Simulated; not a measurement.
# Run report: CO, geometry relaxation

CO, computed with RKS PBE-D4/def2-SVPD.

Figures and captions count atoms from 1; the log counts them from 0 in places.

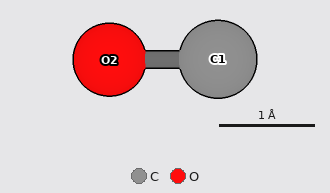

The input geometry (ball-and-stick view, seen on its broad side; atoms are numbered from 1 in the order of the input).

Key numbers:

```tsv
quantity	value
outcome	converged
total energy	−3077.8069 eV
mean-field energy	−3077.7963 eV
largest force (length of the vector) at the end	under 0.001 eV/Å
hardware	1 thread of Arm Neoverse V2, 112 GiB of memory available, shared host
wall time	0.92 s
peak memory	0.08 GiB
```

Input file:
```yaml
crystal:
  periodic: [false, false, false]
  atoms:
    - { symbol: C, position_ang: [0.0, 0.0, 0.189082] }
    - { symbol: O, position_ang: [0.0, 0.0, 1.330918] }
basis:
  gaussian: { orbitals: def2-SVPD }
hamiltonian:
  xc: pbe
  dispersion: d4
output:
  forces: true
relax:
  f_tol: 0.003
  max_steps: 120
```

Command:
```bash
dft run input.yaml --threads 1 --pin off --max-ram 2560MiB --backend cpu --events-out ev --progress --plain --runs-dir out
```

What the program printed:
```
The last accepted step is kept in [file] (removed where the run ends without a failure and the disk answers)
Engine: dft, aarch64-unknown-linux-gnu
Functional definition: PBE
  parameter kappa = 0.804
  parameter beta = 0.06672455060314922
  exchange = pbe_x(kappa = kappa, mu = beta*pi^2/3)
  correlation = pbe_c(beta = beta)
354 factors; their error is unknown
mean field evaluation 1: about -3075.7118 eV, gradient 3.5e1 eV
mean field evaluation 2: about -3062.8246 eV, gradient 9.1e1 eV
mean field evaluation 4: about -3077.8138 eV, gradient 1.3e0 eV
mean field evaluation 8: about -3077.7962 eV, gradient 3.0e-2 eV
mean field -3077.79621958 eV, -113.1069248644 hartree, gradient 8.8e-6 eV, S^2 0.000000; 0 other end points of the search recorded, 0 dependent functions left out
the calculation of the forces begins
reference -3077.79625195 eV, -113.1069260538 hartree; 7, 7 occupied and 36, 36 virtual orbitals, 354 factors
relax step   1: F+E_penalty+E_count = -3077.80683376 eV  Δ(F+E_penalty+E_count) = +0.000e0 eV  max|allowed force component| = 1.066e-2 eV/Å  Δτ_max = 0.0000 Å  (23 SCF iters, accepted)
these checks for a lower state are left out or cut short: starts, cluster_reference, orbital_swaps, neighbouring_geometries, increment
354 factors; their error is unknown
mean field evaluation 16: about -3077.7962 eV, gradient 9.0e-3 eV
mean field -3077.79622008 eV, -113.1069248826 hartree, gradient 1.9e-5 eV, S^2 0.000000; 0 other end points of the search recorded, 0 dependent functions left out
the calculation of the forces begins
reference -3077.79625244 eV, -113.1069260720 hartree; 7, 7 occupied and 36, 36 virtual orbitals, 354 factors
relax step   2: F+E_penalty+E_count = -3077.80683425 eV  Δ(F+E_penalty+E_count) = -4.874e-7 eV  max|allowed force component| = 2.343e-4 eV/Å  Δτ_max = 0.0000 Å  (17 SCF iters, accepted)
354 factors; their error is unknown
mean field evaluation 32: about -3077.7962 eV, gradient 2.5e-4 eV
mean field -3077.79622008 eV, -113.1069248826 hartree, gradient 1.9e-5 eV, S^2 0.000000; 1 other end points of the search recorded, 0 dependent functions left out
the calculation of the forces begins
reference -3077.79625244 eV, -113.1069260720 hartree; 7, 7 occupied and 36, 36 virtual orbitals, 354 factors
Total energy: -3077.80686661 eV, -113.1073161356 hartree
Atom 0 at     0.000000    -0.000000     0.189037 Å, force    -0.000000     0.000000    -0.000235 eV/Å
Atom 1 at    -0.000000     0.000000     1.330963 Å, force     0.000000    -0.000000     0.000235 eV/Å
Dipole moment:    -0.000000    -0.000000     0.042569 e Å
```

Trajectory as extended XYZ (Å, eV, eV/Å), 2 frames, from step=1 to step=2:
```
2
Properties=species:S:1:pos:R:3:forces:R:3 step=1 energy=-3077.80683
C     0.0000    0.0000    0.1891    0.0000   0.0000  -0.0107
O     0.0000    0.0000    1.3309    0.0000   0.0000   0.0107
2
Properties=species:S:1:pos:R:3:forces:R:3 step=2 energy=-3077.80683
C     0.0000    0.0000    0.1890    0.0000   0.0000  -0.0002
O     0.0000    0.0000    1.3310    0.0000   0.0000   0.0002
```
